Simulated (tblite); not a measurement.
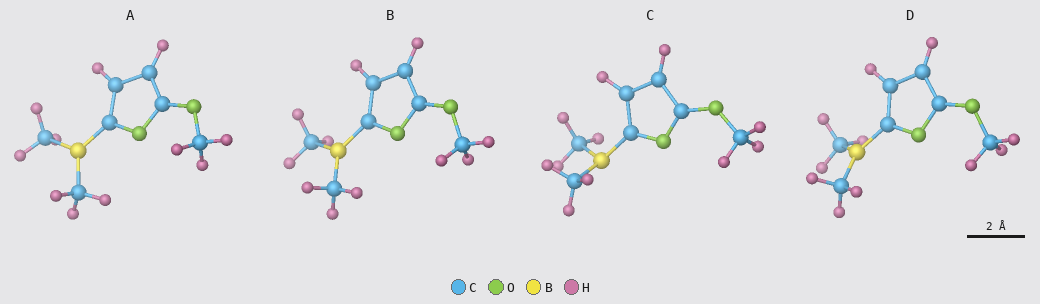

4 geometries from one relaxation of C7H11BO2, in shuffled order. Style: ball-and-stick. Shown at a tilt.

Computed with GFN2-xTB geometry optimisation, gas phase (tblite 0.8.0). 

Order the frames from highest to lowest energy.

Answer. C, D, B, A. They are steps 0, 30, 67, 128, at +1.306 eV, +0.206 eV, +0.066 eV relative to the last. The largest move after the best rigid fit is that of an H atom, 1.68 Å. By element the largest moves are H 1.68 Å, C 0.97 Å, B 0.44 Å, O 0.37 Å. Near-neighbour distances that change, for instance: C–O 1.311 → 1.384 Å, B–C 1.564 → 1.527 Å, C–H 1.103 → 1.071 Å, C–C 1.404 → 1.374 Å. Among the angles between lasting bonds that change: C–O–C 127.7° → 115.8°, O–C–O 130.2° → 120.4°, B–C–H 104.0° → 113.1°. Among other motions, torsion angles change about C–O by about 25°. The energy falls by 1.306 eV in 128 geometry steps.

The GFN2-xTB geometry optimisation behind this (21 atoms in its input) needed 3.6 s on one thread of Intel Xeon at 2.5 GHz, with a peak memory of 0.18 GiB. The host was shared with other jobs.
